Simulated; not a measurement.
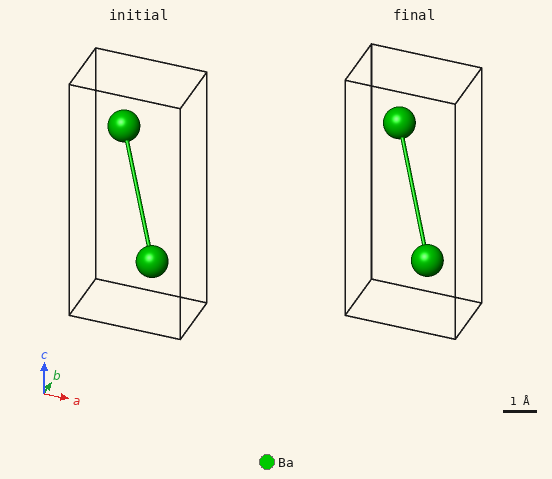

The structure of solid Ba (built on the hcp type) before (left) and after (right) a relaxation, at one scale.

Style: ball-and-stick. Shown: the cell of the calculation, slightly off an axis.

Case: volume 63.506 Å^3/atom.

Computed with DFT HSE06, scalar-relativistic, plane waves, PAW. Settings: plane-wave cutoff 420 eV; k-point mesh 6 × 6 × 4; occupations gaussian; smearing width 0.05 eV; no spin polarisation; cell relaxed at fixed volume; force threshold 0.01 eV/Å; at most 40 steps.

> What changed between the two?

The atoms keep their places relative to the cell (all moves are under 0.005 Å). The drawn cell changes at constant volume: a = b 4.478 → 4.437 Å (−0.9 %), c 7.314 → 7.450 Å (+1.9 %). Among the contacts that change: Ba–Ba 4.479 → 4.521 Å, Ba–Ba 4.478 → 4.437 Å. The space group stays P6_3/mmc (No. 194). The energy falls by 4.5 meV per cell of the calculation in 2 accepted moves (3 points after the start). All forces vanish by symmetry, so only the cell relaxes. Pressure: 0.41 GPa at the start and 0.41 GPa at the end. At 1 point the geometry stayed and the basis and grid were re-selected for the new cell (energy shift of less than 0.05 meV per cell of the calculation at most each time).

Run time: the HSE06 fixed-volume relaxation behind this (2 atoms in its input) needed 83 s of wall time on 4 threads (processor not recorded). The program was a development build.
